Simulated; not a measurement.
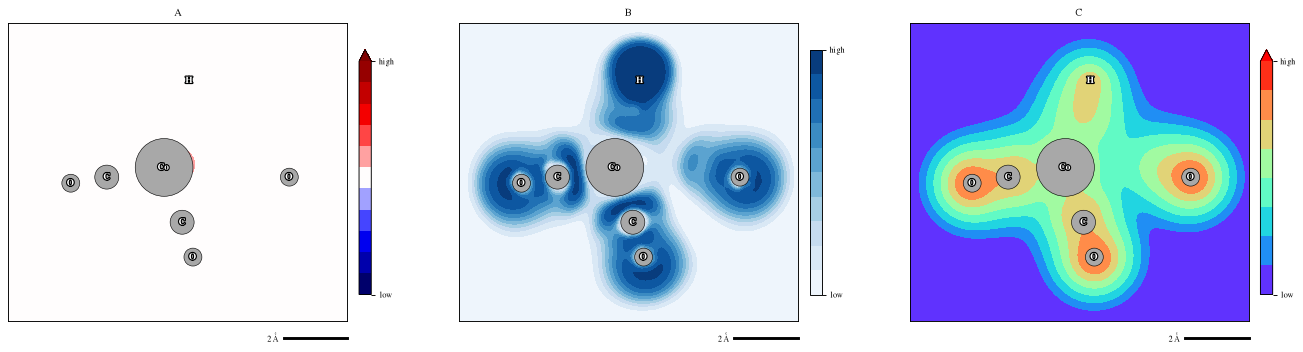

C$_{8}$HClCo$_{2}$O$_{6}$ (charge +1, doublet): 3 fields on the plane of atoms C2, Co1 and C4, with unlabelled colour scales. Grey discs cover the atomic cores.

Geometry: PBE-D4/def2-SVP; ⟨S²⟩ = 1.09, above the pure value of 0.75.

Level of theory: UKS PBE0-D4/def2-TZVP.

Q: Match the panels to the quantities (electron density, electron localisation function and spin density).

A: Panel A: spin density (confined to the atoms that carry the unpaired spin). Panel B: electron localisation function. Panel C: electron density. From the grid: C–O (1.15 Å): ρ is about 4 e/Å³ halfway; the ELF peaks at about 0.85 between the atoms (a multiple bond). C–Co (1.83 Å): ρ is about 0.91 e/Å³ halfway; the ELF peaks at about 0.90 in the valence shell of C, 0.6 Å from its nucleus, and is about 0.25 at the midpoint.

The PBE0-D4/def2-TZVP single point behind this (18 atoms in its input) needed 6 s of wall time on one NVIDIA H100 GPU, with 2 threads of AMD EPYC 7R13. The host and GPU were shared, and the program was a development build.
